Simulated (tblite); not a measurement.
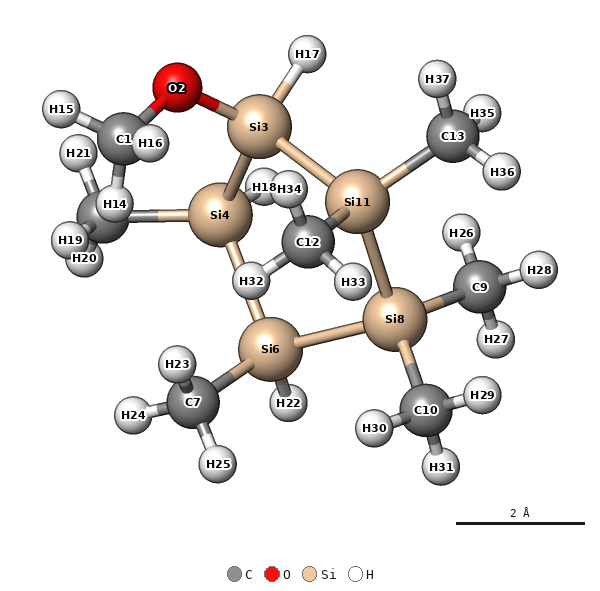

*The structure as given in the input (ball-and-stick view, seen at a tilt; atoms are numbered from 1 in the order of the input).*

Bond lengths as drawn: C–H 1.08 to 1.11 Å, C–O 1.43 Å, C–Si 1.84 to 1.85 Å, H–Si 1.47 to 1.49 Å, O–Si 1.64 Å and Si–Si 2.31 to 2.34 Å.

# Geometry relaxation of C7H24OSi5 (part 1 of 2)

- system: C7H24OSi5, SMILES CO[Si@@H]1[Si@H](C)[Si@H](C)[Si](C)(C)[Si]1(C)C
- method: GFN2-xTB geometry optimisation, gas phase (tblite 0.8.0)

Output:
```
step      E/eV     max force
  0   -1084.70691    1.974
  1   -1084.97770    0.635
  2   -1085.01861    0.546
  3   -1085.06890    0.580
  4   -1085.11775    0.622
  5   -1085.18453    0.681
  6   -1085.24615    0.583
  7   -1085.29045    0.398
  8   -1085.31311    0.280
  9   -1085.32637    0.248
 10   -1085.33816    0.189
 11   -1085.34609    0.153
 12   -1085.35106    0.121
 13   -1085.35586    0.122
 14   -1085.36128    0.110
 15   -1085.36603    0.119
 16   -1085.36927    0.108
 17   -1085.37172    0.091
 18   -1085.37441    0.102
 19   -1085.37721    0.107
 20   -1085.37940    0.091
 21   -1085.38114    0.091
 22   -1085.38311    0.097
 23   -1085.38555    0.089
 24   -1085.38802    0.093
 25   -1085.39000    0.083
 26   -1085.39161    0.083
 27   -1085.39336    0.080
 28   -1085.39540    0.090
 29   -1085.39733    0.106
 30   -1085.39894    0.101
 31   -1085.40032    0.085
 32   -1085.40152    0.071
 33   -1085.40244    0.062
 34   -1085.40309    0.054
 35   -1085.40363    0.050
 36   -1085.40424    0.052
 37   -1085.40487    0.051
 38   -1085.40546    0.044
 39   -1085.40600    0.044
 40   -1085.40655    0.059
 41   -1085.40707    0.068
 42   -1085.40749    0.054
 43   -1085.40780    0.031
 44   -1085.40780    0.031
 45   -1085.40794    0.027
 46   -1085.40835    0.023
 47   -1085.40846    0.025
 48   -1085.40882    0.034
 49   -1085.40899    0.036
 50   -1085.40916    0.031
 51   -1085.40929    0.028
 52   -1085.40945    0.026
 53   -1085.40959    0.028
 54   -1085.40976    0.036
 55   -1085.40994    0.036
 56   -1085.41014    0.028
 57   -1085.41030    0.029
 58   -1085.41044    0.031
 59   -1085.41057    0.032
 60   -1085.41071    0.027
 61   -1085.41085    0.027
 62   -1085.41100    0.038
 63   -1085.41116    0.049
 64   -1085.41137    0.051
 65   -1085.41159    0.039
 66   -1085.41177    0.025
 67   -1085.41193    0.025
 68   -1085.41209    0.041
 69   -1085.41227    0.045
 70   -1085.41246    0.033
 71   -1085.41264    0.029
 72   -1085.41282    0.033
 73   -1085.41306    0.040
 74   -1085.41333    0.045
 75   -1085.41360    0.039
 76   -1085.41384    0.041
 77   -1085.41410    0.035
 78   -1085.41439    0.036
 79   -1085.41470    0.048
 80   -1085.41500    0.045
 81   -1085.41529    0.051
 82   -1085.41559    0.045
 83   -1085.41587    0.033
 84   -1085.41606    0.028
 85   -1085.41619    0.023
 86   -1085.41630    0.026
 87   -1085.41645    0.028
 88   -1085.41663    0.037
 89   -1085.41681    0.033
 90   -1085.41697    0.020
 91   -1085.41709    0.018
 92   -1085.41719    0.022
 93   -1085.41730    0.024
 94   -1085.41740    0.020
 95   -1085.41750    0.018
 96   -1085.41762    0.022
 97   -1085.41782    0.035
 98   -1085.41808    0.046
 99   -1085.41846    0.045
100   -1085.41883    0.037
101   -1085.41914    0.034
102   -1085.41941    0.046
103   -1085.41974    0.053
104   -1085.42019    0.050
105   -1085.42071    0.059
106   -1085.42121    0.058
107   -1085.42129    0.106
108   -1085.42198    0.074
109   -1085.42231    0.038
110   -1085.42271    0.024
111   -1085.42286    0.023
112   -1085.42297    0.019
113   -1085.42304    0.021
114   -1085.42312    0.017
115   -1085.42321    0.021
116   -1085.42333    0.029
117   -1085.42350    0.032
118   -1085.42374    0.032
119   -1085.42400    0.033
120   -1085.42421    0.029
121   -1085.42438    0.025
122   -1085.42461    0.031
123   -1085.42492    0.035
124   -1085.42526    0.033
125   -1085.42557    0.037
126   -1085.42588    0.042
127   -1085.42626    0.037
128   -1085.42678    0.034
129   -1085.42708    0.038
130   -1085.42735    0.034
131   -1085.42753    0.029
132   -1085.42773    0.034
133   -1085.42794    0.037
134   -1085.42809    0.038
135   -1085.42835    0.024
136   -1085.42860    0.034
137   -1085.42882    0.031
138   -1085.42910    0.035
139   -1085.42933    0.032
140   -1085.42950    0.020
141   -1085.42962    0.019
142   -1085.42972    0.017
143   -1085.42983    0.025
144   -1085.42996    0.028
145   -1085.43012    0.026
146   -1085.43031    0.023
147   -1085.43051    0.033
148   -1085.43069    0.044
149   -1085.43090    0.037
150   -1085.43117    0.031
151   -1085.43159    0.034
152   -1085.43193    0.048
153   -1085.43235    0.050
154   -1085.43267    0.040
155   -1085.43291    0.062
156   -1085.43294    0.058
157   -1085.43339    0.041
158   -1085.43364    0.033
159   -1085.43398    0.027
160   -1085.43415    0.024
161   -1085.43443    0.022
162   -1085.43459    0.022
163   -1085.43477    0.019
164   -1085.43487    0.021
165   -1085.43499    0.025
166   -1085.43515    0.024
167   -1085.43532    0.026
168   -1085.43547    0.022
169   -1085.43559    0.019
170   -1085.43570    0.018
171   -1085.43581    0.021
172   -1085.43592    0.022
173   -1085.43602    0.016
174   -1085.43611    0.019
175   -1085.43621    0.019
176   -1085.43635    0.029
177   -1085.43651    0.031
178   -1085.43668    0.027
179   -1085.43689    0.026
180   -1085.43714    0.030
181   -1085.43742    0.041
182   -1085.43768    0.035
183   -1085.43789    0.025
184   -1085.43806    0.025
185   -1085.43826    0.035
186   -1085.43845    0.035
187   -1085.43861    0.021
188   -1085.43871    0.023
189   -1085.43882    0.022
190   -1085.43896    0.033
191   -1085.43914    0.036
192   -1085.43932    0.029
193   -1085.43947    0.022
194   -1085.43959    0.022
195   -1085.43971    0.025
196   -1085.43986    0.035
197   -1085.44002    0.034
198   -1085.44018    0.037
199   -1085.44032    0.037
200   -1085.44046    0.031
201   -1085.44060    0.033
202   -1085.44071    0.023
203   -1085.44079    0.022
204   -1085.44088    0.024
205   -1085.44097    0.024
206   -1085.44109    0.022
207   -1085.44124    0.027
208   -1085.44141    0.028
209   -1085.44159    0.036
210   -1085.44177    0.035
211   -1085.44193    0.027
212   -1085.44209    0.029
213   -1085.44227    0.029
214   -1085.44247    0.028
215   -1085.44266    0.023
216   -1085.44282    0.027
217   -1085.44297    0.027
218   -1085.44309    0.030
219   -1085.44318    0.020
220   -1085.44325    0.013
221   -1085.44332    0.024
222   -1085.44341    0.034
223   -1085.44351    0.032
224   -1085.44361    0.021
225   -1085.44367    0.015
226   -1085.44373    0.022
227   -1085.44381    0.029
228   -1085.44393    0.034
229   -1085.44408    0.030
230   -1085.44425    0.028
231   -1085.44439    0.022
232   -1085.44451    0.021
233   -1085.44463    0.028
234   -1085.44475    0.028
235   -1085.44487    0.025
236   -1085.44497    0.024
237   -1085.44508    0.021
238   -1085.44518    0.027
239   -1085.44528    0.027
240   -1085.44537    0.028
241   -1085.44546    0.020
242   -1085.44554    0.028
243   -1085.44563    0.031
244   -1085.44572    0.027
245   -1085.44581    0.020
246   -1085.44591    0.023
247   -1085.44600    0.025
248   -1085.44608    0.023
249   -1085.44615    0.020
250   -1085.44621    0.017
251   -1085.44627    0.023
252   -1085.44634    0.021
253   -1085.44640    0.016
254   -1085.44645    0.016
255   -1085.44649    0.017
256   -1085.44653    0.019
257   -1085.44658    0.019
258   -1085.44663    0.017
259   -1085.44667    0.012
260   -1085.44670    0.015
261   -1085.44674    0.016
262   -1085.44678    0.016
263   -1085.44683    0.019
264   -1085.44687    0.016
265   -1085.44691    0.011
266   -1085.44695    0.013
267   -1085.44700    0.013
268   -1085.44705    0.016
269   -1085.44709    0.013
270   -1085.44713    0.010
271   -1085.44718    0.010
272   -1085.44722    0.013
273   -1085.44727    0.019
274   -1085.44733    0.022
275   -1085.44740    0.020
276   -1085.44749    0.022
277   -1085.44758    0.018
278   -1085.44768    0.017
279   -1085.44778    0.020
280   -1085.44790    0.022
281   -1085.44803    0.025
282   -1085.44818    0.024
283   -1085.44831    0.030
284   -1085.44843    0.029
285   -1085.44854    0.022
286   -1085.44863    0.023
287   -1085.44872    0.022
288   -1085.44880    0.018
289   -1085.44891    0.022
290   -1085.44899    0.025
291   -1085.44910    0.021
292   -1085.44920    0.020
293   -1085.44929    0.021
294   -1085.44939    0.024
295   -1085.44948    0.019
296   -1085.44956    0.018
297   -1085.44962    0.016
298   -1085.44968    0.028
299   -1085.44975    0.024
300   -1085.44985    0.021
301   -1085.44998    0.019
302   -1085.45008    0.025
303   -1085.45022    0.031
304   -1085.45035    0.030
305   -1085.45050    0.024
306   -1085.45066    0.023
307   -1085.45083    0.024
308   -1085.45102    0.024
309   -1085.45114    0.043
310   -1085.45136    0.031
311   -1085.45155    0.024
312   -1085.45181    0.026
313   -1085.45194    0.029
314   -1085.45222    0.038
315   -1085.45248    0.038
316   -1085.45276    0.032
317   -1085.45303    0.028
318   -1085.45271    0.058
319   -1085.45341    0.030
320   -1085.45353    0.024
321   -1085.45394    0.030
322   -1085.45410    0.033
323   -1085.45450    0.041
324   -1085.45478    0.039
325   -1085.45504    0.038
326   -1085.45523    0.029
327   -1085.45542    0.030
328   -1085.45563    0.023
329   -1085.45580    0.022
330   -1085.45588    0.020
331   -1085.45598    0.020
332   -1085.45607    0.018
333   -1085.45617    0.027
334   -1085.45629    0.025
335   -1085.45639    0.019
336   -1085.45649    0.021
337   -1085.45658    0.026
338   -1085.45668    0.023
339   -1085.45680    0.020
340   -1085.45695    0.025
341   -1085.45712    0.028
342   -1085.45734    0.032
343   -1085.45757    0.025
344   -1085.45778    0.024
345   -1085.45795    0.024
346   -1085.45809    0.024
347   -1085.45820    0.022
348   -1085.45830    0.018
349   -1085.45840    0.020
350   -1085.45852    0.023
351   -1085.45866    0.023
352   -1085.45883    0.023
353   -1085.45900    0.023
354   -1085.45915    0.027
355   -1085.45925    0.023
356   -1085.45934    0.023
357   -1085.45942    0.021
358   -1085.45951    0.020
359   -1085.45959    0.019
360   -1085.45967    0.018
361   -1085.45972    0.016
362   -1085.45977    0.013
363   -1085.45981    0.016
364   -1085.45986    0.018
365   -1085.45991    0.018
366   -1085.45996    0.018
367   -1085.46001    0.018
368   -1085.46006    0.014
369   -1085.46011    0.013
370   -1085.46015    0.013
371   -1085.46019    0.015
372   -1085.46025    0.016
373   -1085.46030    0.014
374   -1085.46035    0.012
375   -1085.46039    0.011
376   -1085.46043    0.014
377   -1085.46047    0.015
378   -1085.46051    0.010
379   -1085.46054    0.009
380   -1085.46056    0.009
381   -1085.46059    0.012
382   -1085.46062    0.013
383   -1085.46064    0.009
384   -1085.46067    0.010
385   -1085.46069    0.010
386   -1085.46071    0.013
387   -1085.46073    0.011
388   -1085.46075    0.007
389   -1085.46076    0.005
390   -1085.46077    0.005
391   -1085.46077    0.005
392   -1085.46078    0.006
393   -1085.46079    0.007
394   -1085.46080    0.008
395   -1085.46081    0.007
396   -1085.46082    0.005
397   -1085.46082    0.006
398   -1085.46083    0.007
399   -1085.46084    0.006
400   -1085.46085    0.006
401   -1085.46085    0.004
402   -1085.46086    0.005
403   -1085.46087    0.007
404   -1085.46088    0.007
405   -1085.46088    0.007
406   -1085.46089    0.005
407   -1085.46090    0.005
408   -1085.46091    0.008
409   -1085.46092    0.009
410   -1085.46093    0.007
411   -1085.46093    0.004
412   -1085.46094    0.006
413   -1085.46095    0.007
414   -1085.46096    0.008
415   -1085.46096    0.006
416   -1085.46097    0.005
417   -1085.46098    0.005
418   -1085.46099    0.008
419   -1085.46100    0.008
420   -1085.46101    0.005
421   -1085.46101    0.005
422   -1085.46102    0.004
423   -1085.46102    0.004
424   -1085.46102    0.005
425   -1085.46103    0.005
426   -1085.46103    0.004
```

Trajectory as extended XYZ (Å, eV, eV/Å), 6 of the 12 frames kept, from step=0 to step=426:
```
37
Properties=species:S:1:pos:R:3:forces:R:3 step=0 energy=-1084.70691
C     2.8147   -1.8762    0.7294   -0.3460  -0.0260  -0.6550
O     2.6108   -1.7166   -0.6755    0.1630  -0.1320   1.0000
Si    1.3918   -0.8148   -1.2971   -0.2420   0.1990  -0.5170
Si    1.6867    1.4752   -0.9741   -1.1530  -0.4610  -0.3950
C     3.3110    1.8206   -0.1742    1.4590   0.7410   0.3860
Si   -0.0559    2.0953    0.4302   -0.3940   0.7890  -1.6060
C     0.3982    1.7501    2.1824    0.0680  -0.1600   1.6430
Si   -1.7865    0.7090   -0.2240    1.4640  -0.5800   0.3760
C    -2.4689    1.2785   -1.8411   -1.1680   0.7280  -0.9550
C    -3.0657    0.5786    1.1043   -1.0340  -0.0220   1.0290
Si   -0.7379   -1.3657   -0.5289    0.7990   1.6320  -0.2530
C    -0.6719   -2.2288    1.1042    0.0710  -0.8790   1.3070
C    -1.6519   -2.3319   -1.7959   -0.5300  -1.0780  -1.5660
H     2.5724   -0.9675    1.2936   -0.0880  -0.1220  -0.2090
H     3.8567   -2.1032    0.9071    0.3100  -0.0950  -0.1250
H     2.2077   -2.7110    1.1136    0.1170   0.2840  -0.1900
H     1.3685   -1.0275   -2.7645    0.4030  -0.3260   0.2630
H     1.5436    2.1807   -2.2611    0.1740   0.0670   0.0330
H     3.4146    1.3394    0.7994   -0.0180   0.0550  -0.1690
H     3.4559    2.8987   -0.0196    0.0460  -0.2990   0.0330
H     4.1369    1.4833   -0.8046   -0.0100   0.0120   0.1870
H    -0.4208    3.5269    0.2513    0.1130  -0.0620   0.2880
H     0.6936    0.7110    2.3525   -0.1280   0.1710  -0.1130
H     1.2310    2.3633    2.5089    0.0610   0.0640   0.0860
H    -0.4388    1.9625    2.8621    0.3150  -0.1110  -0.1460
H    -1.7154    1.3247   -2.6151    0.1180  -0.0180  -0.0200
H    -2.9075    2.2863   -1.7521    0.1450  -0.4120  -0.1410
H    -3.2654    0.6154   -2.1955    0.1650   0.2050   0.0070
H    -3.8526   -0.1239    0.8257   -0.0190   0.0960   0.1900
H    -2.6286    0.2393    2.0543   -0.2080   0.1170  -0.3840
H    -3.5308    1.5491    1.2865   -0.0880  -0.1700   0.1040
H    -0.1216   -1.6467    1.8549   -0.2160  -0.2090  -0.2390
H    -1.6753   -2.4012    1.4961    0.1560  -0.0600   0.0870
H    -0.1797   -3.2051    1.0215   -0.1530   0.1850   0.1500
H    -1.6919   -1.7997   -2.7662    0.0250  -0.2660   0.5960
H    -2.6738   -2.5333   -1.4936   -0.1140  -0.0930  -0.0760
H    -1.1650   -3.2984   -1.9940   -0.2630   0.2360  -0.0060
```

Time and hardware: the GFN2-xTB geometry optimisation behind this (37 atoms in its input) took 11 s (wall time) on one thread of Arm Neoverse V1. The host was shared with other jobs, which can slow a run.
